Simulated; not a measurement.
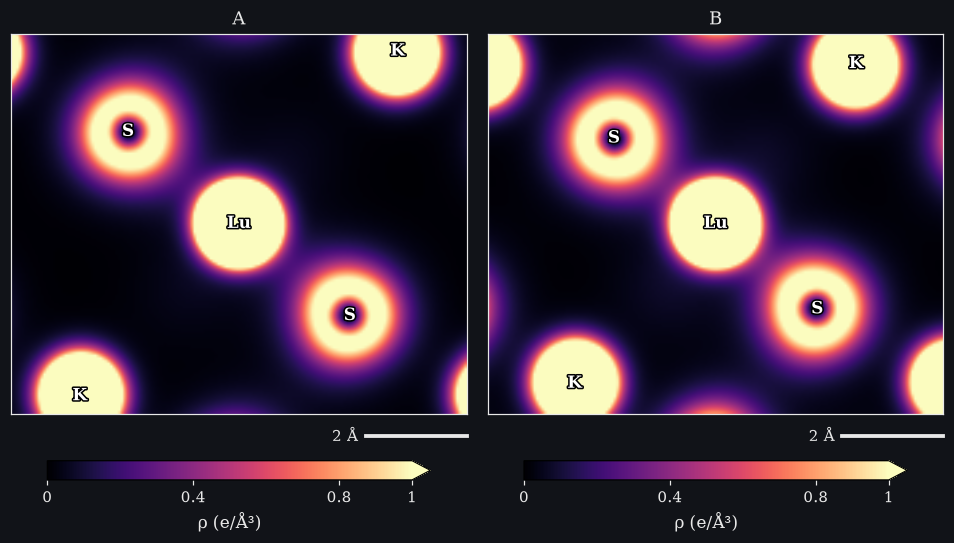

KLuS2. The valence charge density (pseudo) of two cells that differ in size and shape, on the (101̄) plane of each (indices in the axes of the calculation cell), at one length scale and on one colour scale: A has 29.1 Å³ an atom and B 22.7.

Method: DFT PBE, scalar-relativistic, plane waves, PAW.

Core electrons are frozen (PAW), and the valence fields are smoothed inside the atomic spheres.

Q: What does the compression do to the bonding and the properties?

A: From the larger cell to the smaller, Lu–S goes from 2.85 to 2.63 Å, and the density at its midpoint from 0.25 to 0.37 e/Å³; the pressure goes from −6 to 7 GPa; the Kohn–Sham gap goes from 2.5 eV to 2.1 eV.

Of two timed runs behind this (PBE single point), the shorter took 3.3 s of wall time and the longer 3.7 s, on 4 threads of Intel Xeon Platinum 8488C (Sapphire Rapids). Shared hosts; development build.
